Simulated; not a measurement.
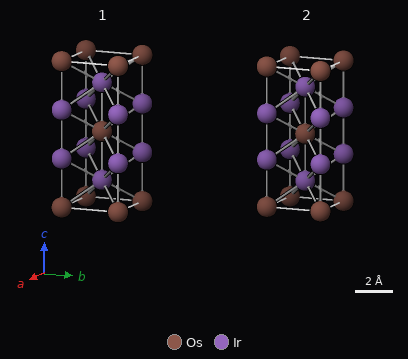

Two geometries of crystalline Ir2Os (built on the MoSi2 (C11b)_139 type) (coarse preliminary run), drawn at one scale. One is the start of a relaxation, the other its converged end. The picture is a ball-and-stick view of the conventional cell (2 times the calculation's cell), seen slightly off an axis. Lengths and directions refer to the drawn axes.

Level of theory: DFT PBE, scalar-relativistic, plane waves, PAW. (plane-wave cutoff 420 eV; k-point mesh 8 × 8 × 8; occupations gaussian; smearing width 0.1 eV; no spin polarisation; cell and atoms relaxed; force threshold 0.04 eV/Å; at most 70 steps)

> Which one is relaxed?

Structure 1 is the relaxed one. Case: MoSi2 (C11b) type (I4/mmm, No. 139). The largest moves relative to the cell, 0.014 Å, are those of Ir atoms. Os stays in place. The volume changes by +15.6 %, with a = b 3.160 → 3.329 Å (+5.3 %), c 7.753 → 8.079 Å (+4.2 %). Among the contacts that change: Ir–Os 2.575 → 2.712 Å, Ir–Ir 2.558 → 2.695 Å, Ir–Ir 2.594 → 2.711 Å, Ir–Os 2.597 → 2.692 Å. The space group stays I4/mmm (No. 139). Over 3 accepted moves (4 points after the start) the energy falls by 376 meV per atom. The largest force component goes from 0.57 to 0.039 eV/Å. Pressure: 68.62 GPa at the start and −0.02 GPa at the end. At 1 point the geometry stayed and the basis and grid were re-selected for the new cell (energy shift of 1.0 meV per atom at most each time). Cost: 19 s on 1 thread of Arm Neoverse V1 (shared host), peak memory 0.36 GiB.
